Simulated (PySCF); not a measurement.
# FSTm (Tm(S)(F)): the cost of one run

Program: PySCF 2.14.0. Level of theory: PBE0, Tm lcecp-1-SVP with ECP58, S def2-SVP, F def2-SVP; scalar-relativistic core potentials, no spin–orbit coupling. These are calculated values, not measurements.

1 further run of the same task is left out (for a known fault of the program).

## (1) Starting geometry

3 atoms, charge 0, spin multiplicity 1.

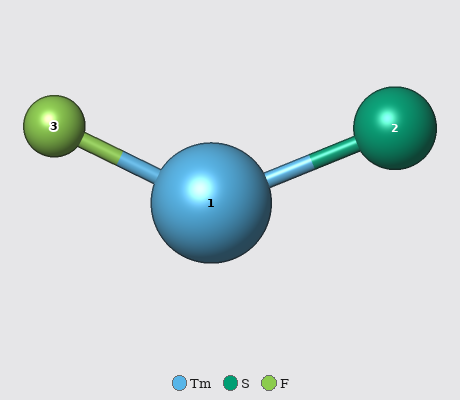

Start geometry, drawn with thulium blue, sulfur teal, fluorine green; atoms are numbered from 1 in the order of the file.

Geometry (Å):

```
Tm    0.00000    0.00000    0.00000
S     2.12880    0.00000    0.95270
F    -1.87610    0.00000    0.83960
```

Formal oxidation states: Tm +3. Each metal's 12 4f electrons lie in its core potential, so multiplicities, spins and levels count the valence alone.

## (2) SCF at the start, singlet

Input file run.py (the lines that set the calculation):

```python
mol = gto.M(atom='''
Tm     0.00000     0.00000     0.00000
S      2.12880     0.00000     0.95270
F     -1.87610     0.00000     0.83960''',
    basis={'Tm': 'lcecp-1-SVP', 'S': 'def2-SVP', 'F': 'def2-SVP'},
    ecp={'Tm': 'lcecp-1-SVP'},
    charge=0, spin=0)
mf = dft.RKS(mol, xc='PBE0')
mf.grids.atom_grid = (50, 194)  # f atoms: unpruned, at least (60, 302)
mf = mf.density_fit()  # fitting sets: Tm AutoAux, S def2-universal-JKFIT, F def2-universal-JKFIT
mf.conv_tol = 1e-08; mf.max_cycle = 55
mf.kernel(dm0)  # dm0: free metal ions and neutral atoms
```

Started as:

```bash
$ OMP_NUM_THREADS=2 python run.py
```

Q: Estimate wall time and peak memory on 2 threads of Intel Xeon Platinum 8488C (Sapphire Rapids), shared host.

About 2 s, with a peak of 0.32 GiB.
